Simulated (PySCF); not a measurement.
**CH8BPSi: density, localisation and related maps**

Input

```
{"job": {"kind": "nmr", "xc": "PBE0", "basis": "pcSseg-1"}, "charge": 0, "multiplicity": 1}
C      2.176460     0.151229     0.049090
B      0.823634    -0.495461    -0.430011
P     -0.562356    -0.918584     0.716906
Si    -2.314559     0.154505    -0.131923
H      2.361727     1.079701    -0.492158
H      3.019518    -0.499272    -0.185056
H      2.217022     0.375684     1.113677
H      0.696908    -0.815483    -1.553373
H     -0.291465    -0.109104     1.803044
H     -2.677829    -0.541347    -1.364962
H     -2.078637     1.573350    -0.426269
H     -3.369224     0.044096     0.875007
```

Launched as:

```sh
OMP_NUM_THREADS=1 python probes_run.py task.json out
```

Geometry: GFN2-xTB.

These are results of PBE0/pcSseg-1, SCF density, gas phase, non-relativistic (PySCF), not measurements.

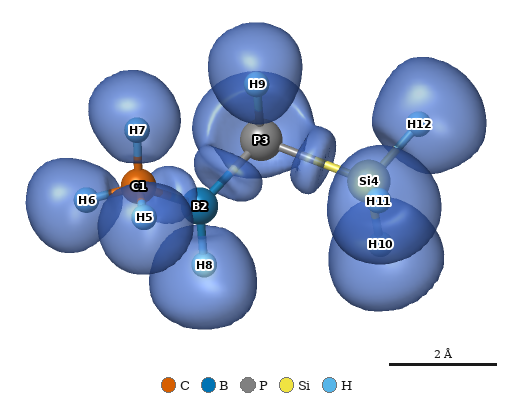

Figure 1. Isosurface of the ELF at 0.8 (blue), seen at a tilt. Core shells and regions of very low density are left out.

Where are the electrons localised?

Answer. The surface consists of one region between bonded B–C atoms (shared pairs), eight regions around hydrogen nuclei and one region on P in which the atom's valence shell and bonds are merged. Along the contacts the grid gives the following. C–B (1.57 Å): the ELF peaks at about 1 between the atoms (localised, covalent bonding). B–P (1.85 Å): the ELF peaks at about 0.95 between the atoms (a shared electron pair).

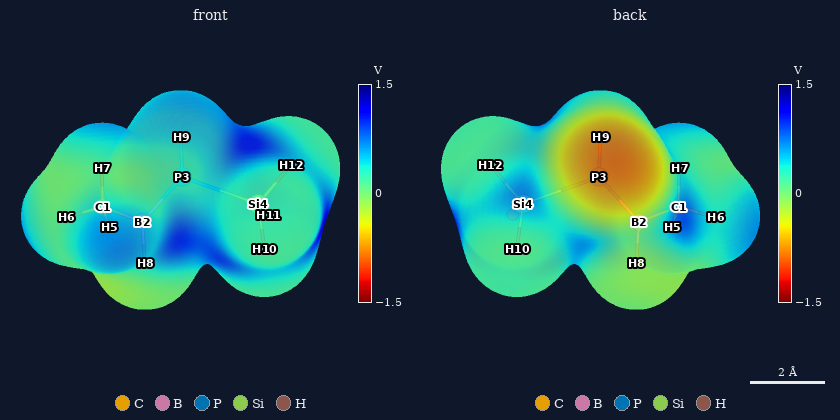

Figure 2. The electrostatic potential painted on the density surface at 0.002 e/bohr³, seen from the front and from behind; red is negative and blue positive.

Which sites attract a positive test charge, and which a negative one?

Answer. A positive charge is drawn to the negative regions and a negative charge to the positive ones. The most negative region (about −0.9 V) lies over P3, the most positive (about +1.2 V) over Si4.

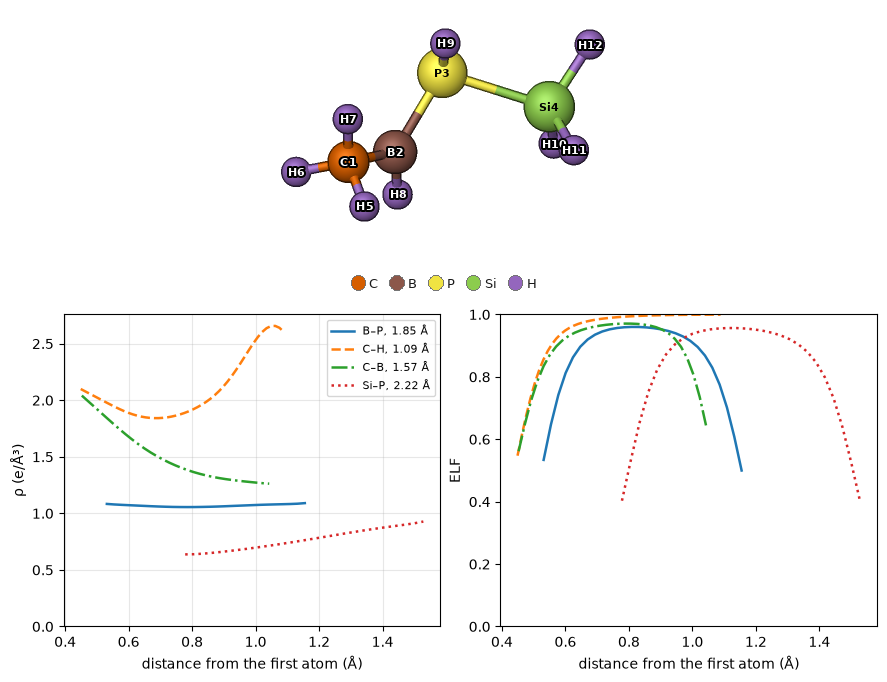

Figure 3. Electron density and electron localisation function along straight lines between neighbouring atoms. The curves leave out the atomic cores. The structure is drawn too.

What kind of bonding do the profiles show?

Answer. B–P (1.85 Å): ρ is about 1.1 e/Å³ halfway; the ELF peaks at about 0.95 between the atoms: localised, covalent bonding.
C–H (1.09 Å): ρ is about 2 e/Å³ halfway; the ELF climbs to about 1 towards the hydrogen, as it does in any bond to H (an ordinary covalent bond to hydrogen).
C–B (1.57 Å): ρ is about 1.4 e/Å³ halfway; the ELF peaks at about 1 between the atoms; localised, covalent bonding.
Si–P (2.22 Å): the density is about 0.74 e/Å³ at the midpoint; the ELF peaks at about 0.95 between the atoms: a covalent bond.

Run time: a run of the PBE0/pcSseg-1 NMR shielding calculation behind this (12 atoms in its input) needed 17 s of wall time on one thread of Arm Neoverse V1, with a peak memory of 0.58 GiB. The host was shared with other jobs, which can slow a run.
